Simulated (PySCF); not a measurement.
# C2H4BFO2: the cost of one run

Programs: PySCF 2.14.0, with density-fitted response routines of our own. Each step states its level of theory. These are calculated values for one molecule in the gas phase, unless marked as measured. Atoms count from 0, in the outputs and in this text.

### 1 The molecule as given

10 atoms, charge 0, multiplicity 1; geometry from: GFN2-xTB. The atoms were then displaced at random by about 0.01 Å, so the start is not that level's minimum.

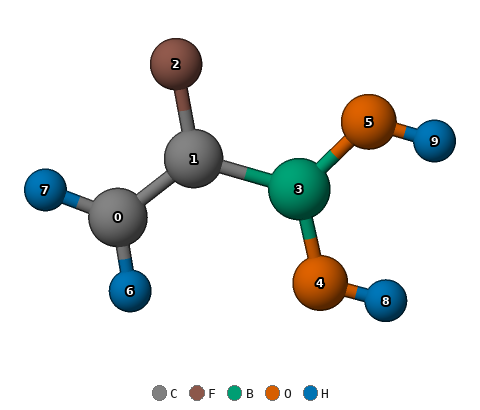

The starting geometry (carbon grey, fluorine brown, boron teal, oxygen orange, hydrogen blue), atoms numbered.

### 2 Geometry optimisation at PBE0-D3(BJ)/def2-SVP

The job: settings as JSON, then the geometry in Å.

```
{"job": {"xc": "PBE0", "basis": "def2-SVP", "d3": "d3bj", "grid": 1, "shake": 0.01, "kind": "geom"}, "charge": 0, "multiplicity": 1}
C      1.836960    -0.000610    -0.192150
C      0.672400     0.603820     0.151390
F      0.725050     1.880750     0.616950
B     -0.728230    -0.034020     0.066230
O     -0.823870    -1.329330    -0.361400
O     -1.832570     0.716210     0.408700
H      1.811450    -0.982030    -0.570970
H      2.780260     0.533680    -0.119360
H     -1.691120    -1.718730    -0.389470
H     -2.699890     0.309340     0.369020
```

Run with:

```console
> OMP_NUM_THREADS=1 python probes_run.py task.json out
```

One launch serves the whole session: the jobs run in the order shown.

Q: Estimate the wall time and peak memory of this first job on 1 thread of Arm Neoverse V1, shared host.

About 33 s, with a peak of 0.42 GiB.
